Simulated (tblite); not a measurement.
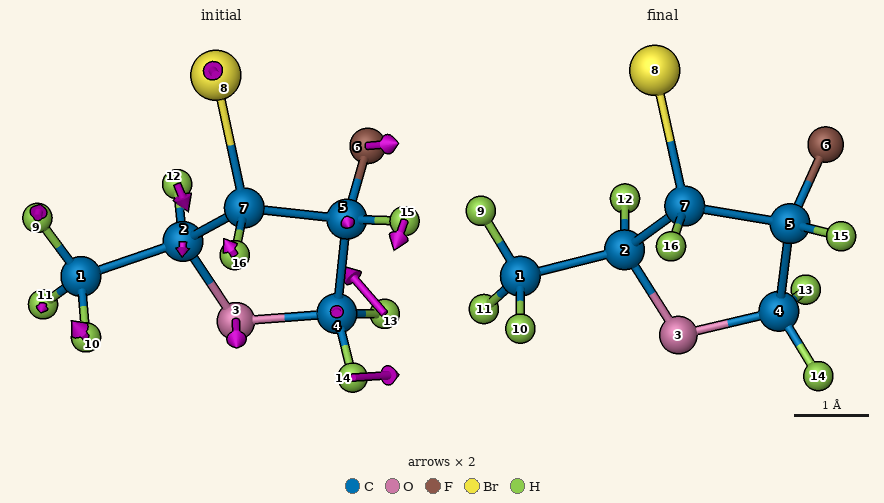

The structure of C5H8BrFO before (left) and after (right) a relaxation, at one scale. The purple arrows give the displacements, 2 times their true length.

A ball-and-stick model, seen at a tilt.

Computed with tblite, GFN2-xTB geometry optimisation, gas phase. 

**Describe what moved and what it gained.**

The energy falls by 0.117 eV in 66 geometry steps. The largest move after the best rigid fit is that of H14, 0.49 Å. By element the largest moves are H 0.49 Å, O 0.35 Å, F 0.34 Å, Br 0.23 Å, C 0.12 Å. Some distances before and after: O3–C4 1.451 → 1.412 Å, C4–C5 1.514 → 1.541 Å, C2–O3 1.443 → 1.416 Å, C2–C7 1.512 → 1.535 Å. Bond angles that change, for instance: O3–C2–H12 105.9° → 110.0°, O3–C2–C7 106.0° → 102.4°, C7–C2–H12 111.8° → 109.1°. Among other motions, torsion angles change about O3–C4 by about 30°, C4–C5 by about 30°, C2–O3 by about 20°.

Time and hardware: the GFN2-xTB geometry optimisation behind this (16 atoms in its input) took 0.36 s of wall time on one thread of Arm Neoverse V2, with a peak memory of 0.18 GiB. The host was shared with other jobs.
